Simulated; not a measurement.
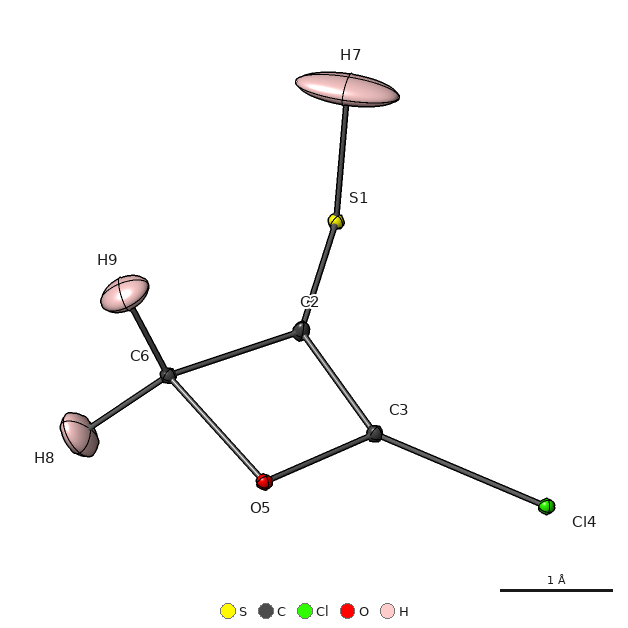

Displacement ellipsoids at the 50 % level, from the internal vibrations of the free molecule (harmonic, no overall translation or rotation; no half-axis is drawn under 0.075 Å). Vibrations computed with RKS PBE0-D4/def2-TZVP. Temperature: 100 K.

> Which atom has the largest mean-square displacement?

H7, with U_eq = 0.0407 Å².

> Does H7 move more along its bond or across it?

Across it: the root-mean-square amplitude is 0.081 Å along the bond and up to 0.307 Å across, since bending and torsion are softer than stretching.

Give the displacement parameters, one line for each set of equivalent atoms.

```tsv
atom	U_eq (Å²)	rms amplitudes (Å)
S1	0.00094	0.015, 0.024, 0.045
C2	0.0026	0.033, 0.043, 0.070
C3	0.0020	0.034, 0.040, 0.056
Cl4	0.00081	0.015, 0.022, 0.041
O5	0.0016	0.033, 0.039, 0.046
C6	0.0018	0.038, 0.042, 0.045
H7	0.0407	0.081, 0.146, 0.307
H8	0.0157	0.080, 0.134, 0.152
H9	0.0157	0.081, 0.133, 0.151
```

Run time: the PBE0-D4/def2-TZVP vibrational analysis behind this (9 atoms in its input) took 2.4 min (wall time) on 4 threads (processor not recorded). The program was a development build.
